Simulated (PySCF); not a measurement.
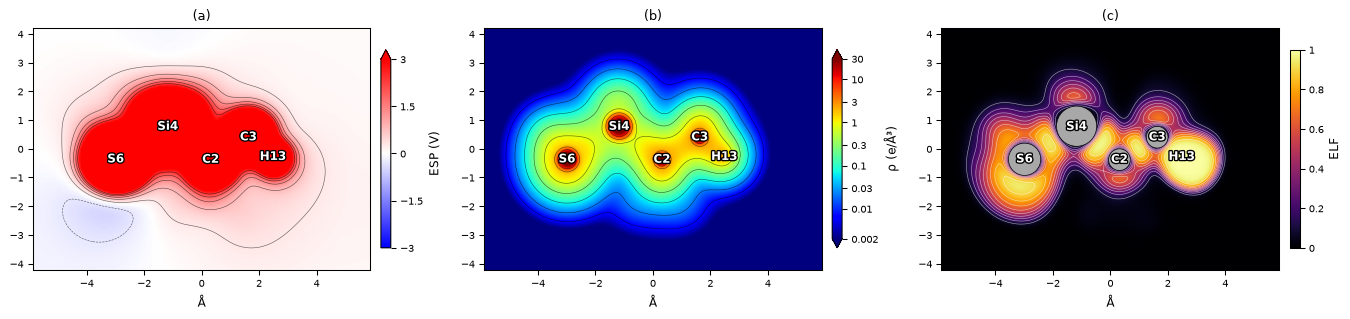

C$_{3}$H$_{9}$FSSi. (a) electrostatic potential; (b) total electron density; (c) ELF on the plane of atoms C2, C3 and H13. Grey discs cover the atomic cores in the ELF map.

Geometry: GFN2-xTB.

Level of theory: wB97X-D/def2-SVPD, SCF density, gas phase in PySCF.

```xyz
15

C    -0.8725    1.3677    0.1946
C    -0.3315    0.0870   -0.4408
C    -1.4020   -1.0035   -0.4374
Si    1.2541   -0.5055    0.4130
F     1.8723   -1.7485   -0.4161
S     2.7296    1.0519    0.3494
H    -1.7474    1.7217   -0.3482
H    -1.1638    1.1903    1.2279
H    -0.1210    2.1543    0.1819
H    -0.0892    0.3123   -1.4873
H    -1.0312   -1.9116   -0.9064
H    -1.7046   -1.2429    0.5800
H    -2.2831   -0.6710   -0.9837
H     1.1173   -1.0291    1.7592
H     3.7685    0.2350    0.2918
```

**What do the fields say about this system?**

The plane passes through C, Si, S and H nuclei. C–C (1.53 Å): ρ is about 1.6 e/Å³ halfway; the ELF peaks at about 0.95 between the atoms; a shared electron pair. C–Si (1.90 Å): ρ at the midpoint is about 0.98 e/Å³; the ELF peaks at about 0.95 between the atoms (a covalent bond). Si–S (2.15 Å): ρ is about 0.83 e/Å³ halfway; the ELF peaks at about 0.95 between the atoms: localised, covalent bonding. C–H (1.09 Å): the density is about 1.9 e/Å³ at the midpoint; the ELF climbs to about 1 towards the hydrogen, as it does in any bond to H: an ordinary covalent bond to hydrogen. The ELF also peaks beside S6, away from the bonds: lone-pair regions. Outside the dense part of the molecule the potential is most negative (−0.5 V) near S6.

The TDDFT wB97X-D/def2-SVPD run behind this (15 atoms in its input) took 52 s on one thread of Arm Neoverse V1, with a peak memory of 0.88 GiB. The host was shared with other jobs, which can slow a run.
